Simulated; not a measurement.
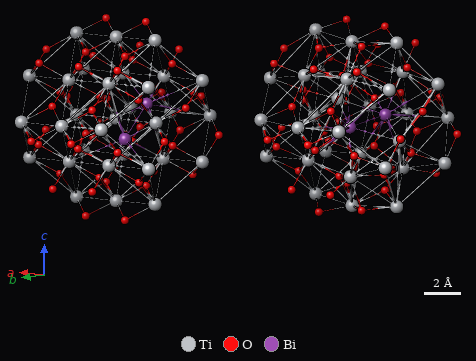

Two geometries of a defect cell of composition Ti24O46Bi2, drawn at one scale. One is the start of a relaxation, the other its converged end. Style: ball-and-stick. Shown: the atoms within 5.8 Å of the atom that moves most (axes of the cell of the calculation, reduced to other axes (origin shifted)), from a free direction. Lengths and directions refer to the drawn axes.

Computed with an electronic-structure code, DFT, PBEsol, PAW, plane waves. Settings: plane-wave cutoff 420 eV; k-point mesh 1 × 1 × 1; mesh shifted by (0.25, 0.25, 0.25); collinear spin; atoms relaxed in a fixed cell; force threshold 0.03 eV/Å; at most 80 steps.

### Which geometry has the lower energy?

The right one is the relaxed one. A Ti atom moves most: 1.41 Å roughly along [2 1 2]. By element the largest moves are Ti 1.41 Å, O 1.15 Å, Bi 1.06 Å. The cell stays as it was. Among the contacts that change: Ti–Ti 2.977 → 4.712 Å, O–Ti 1.972 → 3.454 Å, O–Ti 3.507 → 2.085 Å, O–Ti 3.479 → 2.061 Å. New bonds form, among them: O–Ti (3.47 → 2.13 Å), O–Ti (3.48 → 2.06 Å), O–Ti (3.51 → 2.08 Å), O–Ti (3.51 → 2.11 Å). Bonds break, among them: O–Ti (1.97 → 3.45 Å), O–Ti (1.98 → 2.91 Å). Among the angles between lasting bonds that change: Ti–Bi–Bi 179.1° → 108.5°, Ti–Bi–Ti 131.9° → 73.4°, Ti–Bi–Ti 172.1° → 122.8°. After 29 geometry steps the energy has fallen by 30.045 eV per cell of the calculation. The largest force component goes from 29 to 0.018 eV/Å. The program noted that the starting moments weren't kept.

Cost: the PBEsol relaxation behind this (72 atoms in its input) took 64 s of wall time on one NVIDIA GB200 GPU, with 8 threads of Arm Neoverse V2. Command: `dft run in.yaml --threads 8 --pin off --max-ram 118750MiB --runs-dir r --events-out ev --progress --plain --backend cuda --devices 0, --max-vram 170GiB`. The host was shared with other jobs. The program was a development build.
